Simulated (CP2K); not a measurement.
# PBE/DZVP-MOLOPT-SR-GTH (core potential) run of GaH2OF (SMILES [OH][GaH][F])

What is the vertical singlet–triplet gap of GaH2OF at PBE/DZVP-MOLOPT-SR-GTH (core potential)? 

The calculation is run with CP2K 2026.2.

### Step 1. The structure to begin with

GaH2OF has 5 atoms, charge 0, and is taken as a singlet. As SMILES, `[OH][GaH][F]`. The coordinates come from a PBE0-D4/def2-TZVP relaxation. This is one conformer, not always the lowest.

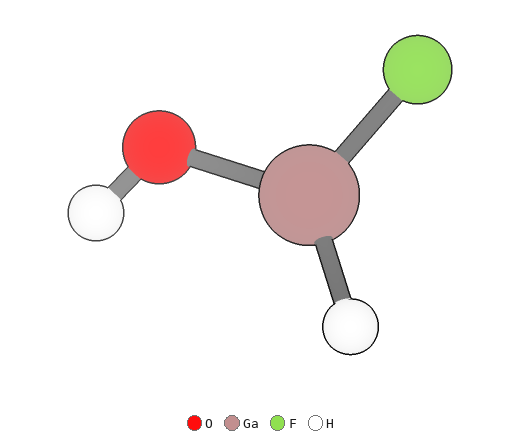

Viewed from a chosen angle; oxygen red, gallium pink, fluorine green, hydrogen white.

### Step 2. A single-point energy at PBE/DZVP-MOLOPT-SR-GTH (core potential)

The input, mol.inp:

```
&GLOBAL
    PROJECT mol
    RUN_TYPE ENERGY
    PRINT_LEVEL MEDIUM
&END
&FORCE_EVAL
    METHOD QS
    &DFT
        BASIS_SET_FILE_NAME BASIS_MOLOPT
        POTENTIAL_FILE_NAME GTH_POTENTIALS
        CHARGE 0
        MULTIPLICITY 1
        &QS
            METHOD GPW
            EPS_DEFAULT 1.0E-10
        &END
        &MGRID
            CUTOFF 400
            REL_CUTOFF 50
            NGRIDS 4
        &END
        &POISSON
            PERIODIC NONE
            POISSON_SOLVER MULTIPOLE
        &END
        &SCF
            SCF_GUESS ATOMIC
            EPS_SCF 1.0E-06
            MAX_SCF 150
            ADDED_MOS 5
            &DIAGONALIZATION
                ALGORITHM STANDARD
            &END
            &MIXING
                METHOD BROYDEN_MIXING
                ALPHA 0.3
                NBUFFER 8
            &END
        &END
        &XC
            &XC_FUNCTIONAL PBE
            &END
        &END
        &PRINT
            &MOMENTS
                PERIODIC F
                REFERENCE COM
                MAX_MOMENT 1
            &END
            &MO ON
                ENERGIES T
                OCCUPATION_NUMBERS T
                NDIGITS 6
                &EACH
                    QS_SCF 0
                &END
                ADD_LAST NUMERIC
            &END
            &HIRSHFELD OFF
            &END
        &END
    &END
    &SUBSYS
        &CELL
            ABC [angstrom] 9.8 10.2 8.8
            PERIODIC NONE
        &END
        &COORD
            SCALED T
            O    0.36636735   0.42477941   0.46549432
            Ga   0.52086735   0.50999510   0.49951705
            F    0.52643878   0.65678922   0.39760795
            H    0.35818367   0.34321078   0.51901705
            H    0.64181633   0.47047549   0.60239205
        &END
        &KIND O
            BASIS_SET DZVP-MOLOPT-SR-GTH-q6
            POTENTIAL GTH-PBE-q6
        &END
        &KIND Ga
            BASIS_SET DZVP-MOLOPT-SR-GTH-q13
            POTENTIAL GTH-PBE-q13
        &END
        &KIND F
            BASIS_SET DZVP-MOLOPT-SR-GTH-q7
            POTENTIAL GTH-PBE-q7
        &END
        &KIND H
            BASIS_SET DZVP-MOLOPT-SR-GTH-q1
            POTENTIAL GTH-PBE-q1
        &END
    &END
&END
```

The run is started by

```console
$ OMP_NUM_THREADS=1 cp2k.psmp -i mol.inp -o mol.out
```

Standard output:

```text
CP2K| version string:                                       CP2K version 2026.2
[...]
 GLOBAL| Method name                                                        CP2K
[...]
 GLOBAL| Run type                                                         ENERGY
[...]
 DFT| Spin restricted Kohn-Sham (RKS) calculation                            RKS
 DFT| Multiplicity                                                             1
[...]
 DFT| Charge                                                                   0
[...]
 FUNCTIONAL| PBE:
 QS| Method:                                                                 GPW
[...]
 QS| Density cutoff [a.u.]:                                                200.0
[...]
 QS| Relative density cutoff [a.u.]:                                        25.0
[...]
                             - Atoms:                                          5
[...]
                             - Spherical basis functions:                     61
[...]
 Number of electrons:                                                         28
[...]
     1 NoMix/Diag. 0.30E+00    1.0     1.05739627      -115.7123250980 -1.16E+02
[...]
    18 Broy./Diag. 0.30E+00    1.2     0.00000097      -116.0593603776  1.08E-05
  *** SCF run converged in    18 steps ***
[...]
  Overlap energy of the core charge distribution:               0.00000022752373
  Self energy of the core charge distribution:               -205.95350569825442
  Core Hamiltonian energy:                                     60.27984750493379
  Hartree energy:                                              48.69785763854919
  Exchange-correlation energy:                                -19.08356005036877
  Total energy:                                              -116.05936037761646
[...]
                     Mulliken Population Analysis
 #  Atom  Element  Kind  Atomic population                           Net charge
       1     O        1          6.354315                             -0.354315
       2     Ga       2         12.494213                              0.505787
       3     F        3          7.373998                             -0.373998
       4     H        4          0.880900                              0.119100
       5     H        4          0.896573                              0.103427
 # Total charge                             28.000000                 -0.000000
[...]
  Dipole moment [Debye]
    X=  0.9866903E+00 Y= -0.2497754E+01 Z=  0.2101453E+01  Total=      3.4100501
 ENERGY| Total FORCE_EVAL ( QS ) energy [hartree]           -116.059360377616457
[...]
```

Wall time 22 s (1 thread of Arm Neoverse V1, shared host); peak memory 1.2 GiB.

### Step 3. The triplet

The input, molecule.inp:

```
&GLOBAL
 PROJECT_NAME molecule
 RUN_TYPE ENERGY
 PRINT_LEVEL MEDIUM
&END GLOBAL

&FORCE_EVAL
 METHOD Quickstep
 &DFT
  BASIS_SET_FILE_NAME BASIS_MOLOPT
  POTENTIAL_FILE_NAME GTH_POTENTIALS
  CHARGE 0
  MULTIPLICITY 3
  UNRESTRICTED_KOHN_SHAM T
  # Quickstep
  &QS
   METHOD GPW
   EPS_DEFAULT 1.0E-10
  &END QS
  &MGRID
   CUTOFF 400
   REL_CUTOFF 50
   NGRIDS 4
  &END MGRID
  # isolated system
  &POISSON
   PERIODIC NONE
   POISSON_SOLVER MULTIPOLE
  &END POISSON
  # self-consistent field
  &SCF
   SCF_GUESS ATOMIC
   EPS_SCF 1.0E-05
   MAX_SCF 40
   &OT ON
    MINIMIZER DIIS
    PRECONDITIONER FULL_ALL
   &END OT
   &OUTER_SCF
    EPS_SCF 1.0E-05
    MAX_SCF 2
   &END OUTER_SCF
  &END SCF
  &XC
   &XC_FUNCTIONAL PBE
   &END XC_FUNCTIONAL
  &END XC
  # extra output
  &PRINT
   &MOMENTS
    PERIODIC F
    REFERENCE COM
    MAX_MOMENT 1
   &END MOMENTS
   &MO_CUBES
    NLUMO 2
    NHOMO -1
    WRITE_CUBE F
   &END MO_CUBES
   &HIRSHFELD OFF
   &END HIRSHFELD
  &END PRINT
 &END DFT
 &SUBSYS
  &CELL
   ABC [angstrom] 9.8 10.2 8.8
   PERIODIC NONE
  &END CELL
  &COORD
   UNIT bohr
   O     -2.1361464    -1.1124818    -0.5363043
   Ga     0.7250879     0.5300682     0.0294797
   F      0.8282670     3.3595551    -1.6652267
   H     -2.2877024    -2.6847339     0.3537567
   H      2.9649803    -0.2316804     1.7402488
  &END COORD
  &TOPOLOGY
   &CENTER_COORDINATES
   &END CENTER_COORDINATES
  &END TOPOLOGY
  &KIND O
   BASIS_SET DZVP-MOLOPT-SR-GTH-q6
   POTENTIAL GTH-PBE-q6
  &END KIND
  &KIND Ga
   BASIS_SET DZVP-MOLOPT-SR-GTH-q13
   POTENTIAL GTH-PBE-q13
  &END KIND
  &KIND F
   BASIS_SET DZVP-MOLOPT-SR-GTH-q7
   POTENTIAL GTH-PBE-q7
  &END KIND
  &KIND H
   BASIS_SET DZVP-MOLOPT-SR-GTH-q1
   POTENTIAL GTH-PBE-q1
  &END KIND
 &END SUBSYS
&END FORCE_EVAL
```

The run is started by

```console
$ OMP_NUM_THREADS=1 cp2k.psmp molecule.inp > molecule.out
```

Standard output:

```text
CP2K| version string:                                       CP2K version 2026.2
[...]
 GLOBAL| Method name                                                        CP2K
[...]
 GLOBAL| Run type                                                         ENERGY
[...]
 DFT| Spin unrestricted (spin-polarized) Kohn-Sham calculation               UKS
 DFT| Multiplicity                                                             3
[...]
 DFT| Charge                                                                   0
[...]
 FUNCTIONAL| PBE:
 QS| Method:                                                                 GPW
[...]
 QS| Density cutoff [a.u.]:                                                200.0
[...]
 QS| Relative density cutoff [a.u.]:                                        25.0
[...]
                             - Atoms:                                          5
[...]
                             - Spherical basis functions:                     61
[...]
 Number of electrons:                                                         15
[...]
     1 OT DIIS     0.15E+00    1.6     0.16912802      -112.3167094536 -1.12E+02
[...]
    38 OT DIIS     0.15E+00    1.7     0.00000769      -115.8372862907 -1.58E-07
  *** SCF run converged in    38 steps ***
[...]
  Overlap energy of the core charge distribution:               0.00000022752383
  Self energy of the core charge distribution:               -205.95350569825442
  Core Hamiltonian energy:                                     60.24501097529767
  Hartree energy:                                              48.85261988282787
  Exchange-correlation energy:                                -18.98141167806537
  Total energy:                                              -115.83728629067042
[...]
                     Mulliken Population Analysis
 #  Atom  Element  Kind  Atomic population (alpha,beta) Net charge  Spin moment
       1     O        1         3.313577     2.862620    -0.176196     0.450957
       2     Ga       2         6.963635     5.916406     0.119959     1.047228
       3     F        3         3.735658     3.522271    -0.257929     0.213387
       4     H        4         0.419338     0.433727     0.146935    -0.014388
       5     H        4         0.567792     0.264977     0.167231     0.302816
 # Total charge and spin       15.000000    13.000000    -0.000000     2.000000
[...]
  Dipole moment [Debye]
    X= -0.1665110E+00 Y= -0.2920663E+01 Z=  0.1478112E+01  Total=      3.2776225
[...]
 HOMO - LUMO gap [eV] :    0.261599
 ENERGY| Total FORCE_EVAL ( QS ) energy [hartree]           -115.837286290670420
[...]
```

Wall time 3.5 min (1 thread of Arm Neoverse V1, shared host); peak memory 0.87 GiB.

### Step 4. Outcome

Level: PBE/DZVP-MOLOPT-SR-GTH (core potential).

| quantity | value |
| --- | --- |
| singlet: total energy | -116.05936 Eh |
| singlet: dipole moment | 3.41 D |
| singlet: HOMO energy | -7.73 eV |
| singlet: LUMO energy | -1.70 eV |
| singlet: HOMO–LUMO gap | 6.02 eV |
| triplet: total energy | -115.83729 Eh |
| triplet: dipole moment | 3.28 D |
| triplet: HOMO energy (highest over α and β) | -2.35 eV |
| triplet: ⟨S²⟩ | 2.004 |
| vertical energy of the triplet above the singlet | 6.043 eV |

**Reading.** At this shape the triplet lies 6.04 eV (139 kcal/mol) above the singlet.
